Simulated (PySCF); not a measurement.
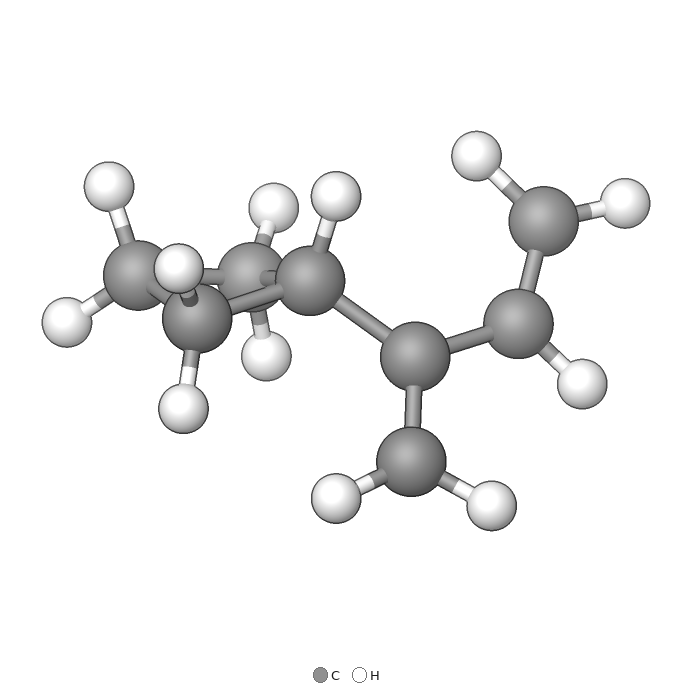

Geometry: a frame of a GFN2-xTB molecular-dynamics simulation, not a minimum. Level of theory: PBE0/pcSseg-1, gas phase (PySCF 2.14.0).

Q: Estimate the HOMO energy (Kohn–Sham orbital).

A: −6.58 eV.

Q: Give the LUMO energy (Kohn–Sham orbital) at this level.

A: −0.66 eV.

Q: Estimate the dipole moment.

A: 0.33 D.

The PBE0/pcSseg-1 NMR shielding run behind this (20 atoms in its input) took 38 s of wall time on one thread (processor not recorded).
